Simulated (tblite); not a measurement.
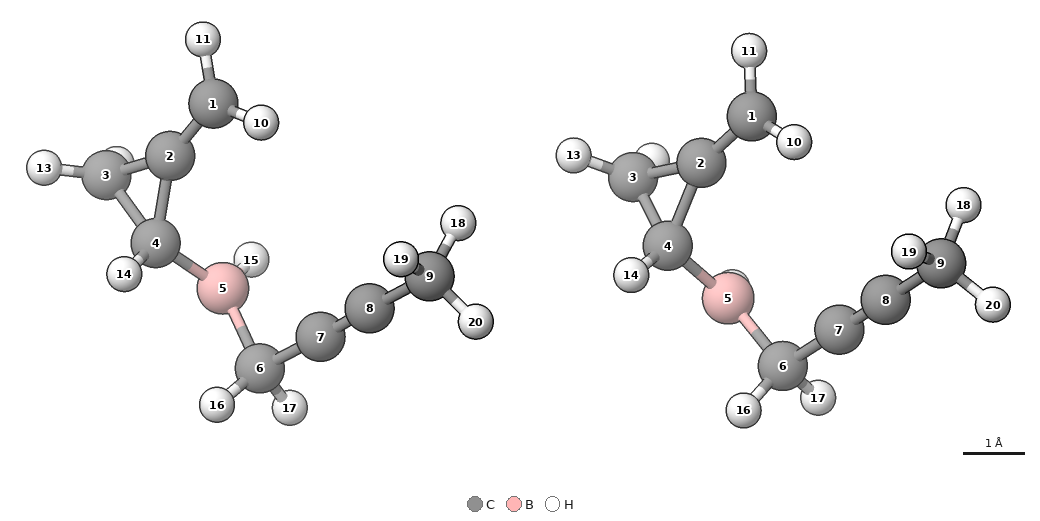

Two geometries of C8H11B, drawn at one scale. One is the start of a relaxation, the other its converged end. Style: ball-and-stick. Shown at a tilt.

Level of theory: tblite 0.8.0, GFN2-xTB geometry optimisation, gas phase. 

Q: Which of the two is the end point?

A: The left one is the relaxed one. After 129 geometry steps the energy has fallen by 0.656 eV. The atom that moves furthest after the best rigid fit is an H atom (0.86 Å). Largest moves by element: H 0.86 Å, C 0.39 Å, B 0.32 Å. Among the contacts that change: C–C 1.415 → 1.538 Å, C–C 1.524 → 1.448 Å, B–C 1.588 → 1.540 Å, C–H 1.124 → 1.081 Å. Among the angles between lasting bonds that change: B–C–C 110.2° → 102.2°, C–C–C 55.2° → 63.2°, C–C–H 111.3° → 118.7°. Groups turn about B–C by about 30°, B–C by about 25°. The run took 0.92 s on 1 thread of Arm Neoverse V1, with other jobs on the host.
